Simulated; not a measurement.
# triplet CH3FSn at 6 levels

We compute a comparison of 6 runs (U-r2SCAN/def2-SVPD, UB3LYP/def2-SVPD, UBHLYP/def2-SVPD, UPBE0/def2-SVPD, UMP2/def2-SVPD, UCCSD(T)/def2-SVPD) of triplet CH3FSn. 

The calculation is run with an electronic-structure code.

41 further runs of the same task are left out: 41 set aside as unsound or not needed. Runs told in other sessions of the task aren't counted.

## (1) Starting point

CH3FSn: 6 atoms, total charge 0, spin state triplet. SMILES of the parent species: `[CH3][Sn][F]`. The coordinates come from a PBE0-D4/def2-TZVP relaxation. That shape belongs to the parent species and isn't relaxed for this state.

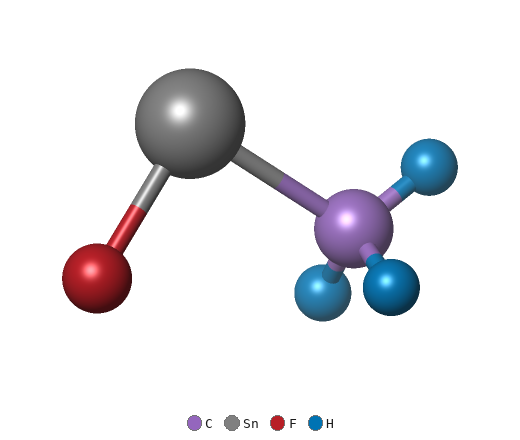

The structure, seen from a chosen angle (carbon purple, tin grey, fluorine red, hydrogen blue).

## (2) A single-point energy at U-r2SCAN/def2-SVPD (core potential) (run 1)

input.yaml

```yaml
crystal:
  periodic: [false, false, false]
  atoms:
    - symbol: C
      position_ang: [-0.389800, 0.421200, -0.282900]
    - symbol: Sn
      position_ang: [0.257100, -0.620500, 1.513600]
    - symbol: F
      position_ang: [1.621600, -1.634100, 0.554100]
    - symbol: H
      position_ang: [-0.684900, -0.317800, -1.033900]
    - symbol: H
      position_ang: [0.458100, 0.979400, -0.691900]
    - symbol: H
      position_ang: [-1.220000, 1.107700, -0.105200]
basis:
  gaussian: {orbitals: def2-SVPD}
magnetization: {spin_polarized: true, initial_magnetization: 2}
hamiltonian: {xc: {name: r2SCAN}}
output: {orbitals: {seedname: orbitals}}
accuracy: high
```

Launch:

```bash
dft run input.yaml --threads 1 --pin off --max-ram 2610MiB --events-out events.jsonl --progress --plain --runs-dir runs
```

The log of the run:

```text
Warning: RAYON_NUM_THREADS=1 ignored (pool sized by the plan → 1); use --threads N
Functional definition: r2SCAN
  name "r2SCAN"
  parameter k0 = 0.174
  parameter k1 = 0.065
  parameter a1 = 4.9479
  exchange = r2scan_x(k0 = k0, k1 = k1, a1 = a1)
  correlation = r2scan_c
2143 factors; integrals over basis functions are off by at most 3.3e-9 eV
mean field evaluation 1: about -9622.1625 eV, gradient 4.3e1 eV
mean field evaluation 2: about -9572.2183 eV, gradient 1.2e2 eV
mean field evaluation 4: about -9630.1700 eV, gradient 9.5e0 eV
mean field evaluation 8: about -9630.6206 eV, gradient 3.8e-1 eV
mean field evaluation 16: about -9630.6222 eV, gradient 4.8e-4 eV
mean field -9630.62221215 eV, -353.9188384263 hartree, gradient 3.5e-8 eV, S^2 2.006984; 0 other end points of the search recorded, 0 dependent functions left out
reference -9630.62221647 eV, -353.9188385851 hartree; 21, 19 occupied and 78, 80 virtual orbitals, 2143 factors
Total energy: -9630.62221647 eV, -353.9188385851 hartree
```

Run time: 23 s. Hardware: 1 thread of Arm Neoverse V2, shared host; peak memory 0.47 GiB.

## (3) A single-point energy at UB3LYP/def2-SVPD (core potential) (run 2)

run.yaml

```yaml
crystal:
  periodic: [false, false, false]
  atoms:
    - {symbol: C, position_ang: [-0.389800, 0.421200, -0.282900]}
    - {symbol: Sn, position_ang: [0.257100, -0.620500, 1.513600]}
    - {symbol: F, position_ang: [1.621600, -1.634100, 0.554100]}
    - {symbol: H, position_ang: [-0.684900, -0.317800, -1.033900]}
    - {symbol: H, position_ang: [0.458100, 0.979400, -0.691900]}
    - {symbol: H, position_ang: [-1.220000, 1.107700, -0.105200]}
basis:
  gaussian: {orbitals: def2-SVPD}
magnetization: {spin_polarized: true, initial_magnetization: 2}
hamiltonian: {xc: {name: B3LYP}}
accuracy: high
output: {orbitals: {seedname: orbitals}}
```

Launch:

```bash
dft run run.yaml --threads 1 --pin off --max-ram 2610MiB --events-out events.jsonl --progress --plain --runs-dir runs
```

The log of the run:

```text
Warning: RAYON_NUM_THREADS=1 ignored (pool sized by the plan → 1); use --threads N
Functional definition: B3LYP
  name "B3LYP"
  parameter a0 = 0.2
  parameter ax = 0.72
  parameter ac = 0.81
  exchange = (1 - a0 - ax)*slater_x + ax*b88_x + a0*exact_x
  correlation = (1 - ac)*vwn_rpa_c + ac*lyp_c
2143 factors; integrals over basis functions are off by at most 3.3e-9 eV
mean field evaluation 1: about -9624.5570 eV, gradient 4.1e1 eV
mean field evaluation 2: about -9594.6047 eV, gradient 9.5e1 eV
mean field evaluation 4: about -9632.0243 eV, gradient 6.5e0 eV
mean field evaluation 8: about -9632.2840 eV, gradient 1.5e-1 eV
mean field evaluation 16: about -9632.2842 eV, gradient 6.7e-5 eV
mean field -9632.28417527 eV, -353.9799144443 hartree, gradient 4.1e-8 eV, S^2 2.004785; 0 other end points of the search recorded, 0 dependent functions left out
reference -9632.28421058 eV, -353.9799157421 hartree; 21, 19 occupied and 78, 80 virtual orbitals, 2143 factors
Total energy: -9632.28421058 eV, -353.9799157421 hartree
```

Run time: 13 s. Hardware: 1 thread of Arm Neoverse V2, shared host; peak memory 0.46 GiB.

## (4) A single-point energy at UBHLYP/def2-SVPD (core potential) (run 3)

input.yaml, as its differences from that of step 2:

```diff
@@ -16,6 +16,10 @@
 basis:
-  gaussian: {orbitals: def2-SVPD}
-magnetization: {spin_polarized: true, initial_magnetization: 2}
-hamiltonian: {xc: {name: r2SCAN}}
+  gaussian:
+    orbitals: def2-SVPD
+hamiltonian:
+  xc: {name: BHLYP}
+accuracy: high
 output: {orbitals: {seedname: orbitals}}
-accuracy: high
+magnetization:
+  spin_polarized: true
+  initial_magnetization: 2
```

Launch:

```bash
dft run input.yaml --threads 1 --pin off --max-ram 2610MiB --events-out events.jsonl --progress --plain --runs-dir runs
```

The log of the run:

```text
Warning: RAYON_NUM_THREADS=1 ignored (pool sized by the plan → 1); use --threads N
Functional definition: BHLYP
  name "BHLYP"
  parameter a = 0.5
  exchange = (1 - a)*b88_x + a*exact_x
  correlation = lyp_c
2143 factors; integrals over basis functions are off by at most 3.3e-9 eV
mean field evaluation 1: about -9621.8498 eV, gradient 3.3e1 eV
mean field evaluation 2: about -9618.4560 eV, gradient 4.6e1 eV
mean field evaluation 4: about -9626.4653 eV, gradient 2.0e0 eV
mean field evaluation 8: about -9626.5394 eV, gradient 1.5e-1 eV
mean field evaluation 16: about -9626.5398 eV, gradient 3.7e-4 eV
mean field -9626.53977697 eV, -353.7688117007 hartree, gradient 3.8e-8 eV, S^2 2.010637; 0 other end points of the search recorded, 0 dependent functions left out
reference -9626.53980130 eV, -353.7688125948 hartree; 21, 19 occupied and 78, 80 virtual orbitals, 2143 factors
Total energy: -9626.53980130 eV, -353.7688125948 hartree
```

It took 14 s on 1 thread of Arm Neoverse V2, shared host; peak memory 0.46 GiB.

Runs 4 to 5 aren't shown in full; the table further down has their settings and results.

## (5) The energy at UCCSD(T)/def2-SVPD (core potential) (run 6)

molecule.yaml

```yaml
basis:
  gaussian: {orbitals: def2-SVPD}
crystal:
  periodic: [false, false, false]
  atoms:
    - symbol: C
      position_ang: [-0.389800, 0.421200, -0.282900]
    - symbol: Sn
      position_ang: [0.257100, -0.620500, 1.513600]
    - symbol: F
      position_ang: [1.621600, -1.634100, 0.554100]
    - symbol: H
      position_ang: [-0.684900, -0.317800, -1.033900]
    - symbol: H
      position_ang: [0.458100, 0.979400, -0.691900]
    - symbol: H
      position_ang: [-1.220000, 1.107700, -0.105200]
magnetization: {spin_polarized: true, initial_magnetization: 2}
correlation: {method: ccsd_t, frozen_orbitals: {C: 1, F: 1, H: 0, Sn: 4}}
accuracy: high
scf: {omitted_lower_state_checks: [cluster_reference, increment]}
```

Launch:

```bash
dft run molecule.yaml --threads 1 --pin off --max-ram 2610MiB --events-out events.jsonl --progress --plain --runs-dir runs
```

The log of the run:

```text
Warning: RAYON_NUM_THREADS=1 ignored (pool sized by the plan → 1); use --threads N
Functional definition: HF
  name "HF"
  exchange = exact_x
  correlation = 0
these checks for a lower state are left out or cut short: cluster_reference, increment
2143 factors; integrals over basis functions are off by at most 3.3e-9 eV
mean field evaluation 1: about -9582.7754 eV, gradient 2.4e1 eV
mean field evaluation 2: about -9582.8531 eV, gradient 2.4e1 eV
mean field evaluation 4: about -9585.6695 eV, gradient 2.6e0 eV
mean field evaluation 8: about -9585.7786 eV, gradient 2.5e-1 eV
mean field evaluation 16: about -9585.7814 eV, gradient 1.1e-6 eV
mean field -9585.78137921 eV, -352.2709682098 hartree, gradient 4.3e-8 eV, S^2 2.025264; 0 other end points of the search recorded, 0 dependent functions left out
6 core orbitals not correlated: weight in the atoms' cores, before any rotation towards them, 1.000 or more for the frozen orbitals, at most 0.000 for the correlated occupied ones
reference -9585.78137921 eV, -352.2709682098 hartree; 15, 13 occupied and 78, 80 virtual orbitals, 2143 factors
second order -11.87027663 eV of doubles, -0.00000000 eV of singles
cycle   1  -12.11730159 eV  change   -2.5e-1 eV  update   1.1e-1
cycle   2  -12.46052990 eV  change   -3.4e-1 eV  update   3.8e-2
cycle   3  -12.58680795 eV  change   -1.3e-1 eV  update   2.3e-2
cycle   4  -12.59268952 eV  change   -5.9e-3 eV  update   6.9e-3
cycle   5  -12.58901883 eV  change    3.7e-3 eV  update   3.8e-3
cycle   6  -12.58911144 eV  change   -9.3e-5 eV  update   1.4e-3
cycle   7  -12.58945985 eV  change   -3.5e-4 eV  update   7.9e-4
cycle   8  -12.58950005 eV  change   -4.0e-5 eV  update   3.4e-4
cycle   9  -12.58952713 eV  change   -2.7e-5 eV  update   1.8e-4
cycle  10  -12.58953142 eV  change   -4.3e-6 eV  update   5.9e-5
cycle  11  -12.58950907 eV  change    2.2e-5 eV  update   2.9e-5
cycle  12  -12.58952238 eV  change   -1.3e-5 eV  update   1.4e-5
cycle  13  -12.58952359 eV  change   -1.2e-6 eV  update   7.2e-6
cycle  14  -12.58952753 eV  change   -3.9e-6 eV  update   4.0e-6
cycle  15  -12.58952994 eV  change   -2.4e-6 eV  update   2.0e-6
cycle  16  -12.58953028 eV  change   -3.3e-7 eV  update   9.6e-7
cycle  17  -12.58953012 eV  change    1.5e-7 eV  update   4.5e-7
cycle  18  -12.58953017 eV  change   -4.4e-8 eV  update   2.3e-7
cycle  19  -12.58953010 eV  change    6.8e-8 eV  update   1.1e-7
cycle  20  -12.58953012 eV  change   -1.9e-8 eV  update   5.7e-8
cycle  21  -12.58953014 eV  change   -2.5e-8 eV  update   3.4e-8
cycle  22  -12.58953011 eV  change    3.1e-8 eV  update   8.3e-8
cycle  23  -12.58953013 eV  change   -2.0e-8 eV  update   2.2e-8
cycle  24  -12.58953013 eV  change    5.0e-9 eV  update   1.0e-8
cycle  25  -12.58953013 eV  change   -5.3e-9 eV  update   4.3e-9
cycle  26  -12.58953013 eV  change   3.0e-10 eV  update   1.8e-9
perturbative correction -0.37893944 eV, -0.0139257674 hartree
Total energy: -9598.74984878 eV, -352.7475506762 hartree
Checks for a lower state left out: cluster_reference, increment
```

Wall time 2.3 min (1 thread of Arm Neoverse V2, shared host); peak memory 1.6 GiB.

## (6) The series

```csv
run,level,frozen core orbitals,energy (Eh),HOMO energy (eV),⟨S²⟩,wall time
1,U-r2SCAN/def2-SVPD (core potential),–,-353.918839,-4.02,2.007,23 s
2,UB3LYP/def2-SVPD (core potential),–,-353.979916,-4.41,2.005,13 s
3,UBHLYP/def2-SVPD (core potential),–,-353.768813,-5.48,2.011,14 s
4,UPBE0/def2-SVPD (core potential),–,-353.765570,-4.73,2.006,14 s
5,UMP2/def2-SVPD (core potential),6,-352.707193,–,2.025,5.1 s
6,UCCSD(T)/def2-SVPD (core potential),6,-352.747551,–,2.025,2.3 min
```

## (7) Summary of results

| quantity | value |
| --- | --- |
| run 6: total energy | -352.74755 Eh |
| run 6: correlation energy (6 core orbitals frozen) | -476.6 mEh |
| run 6: (T) correction | -13.93 mEh |
| run 6: ⟨S²⟩ of the reference determinant | 2.025 |
| run 6: T1 diagnostic | 0.016 |

Totals of different functionals can't be ranked against each other. All runs together took 3.4 min, the longest 2.3 min.
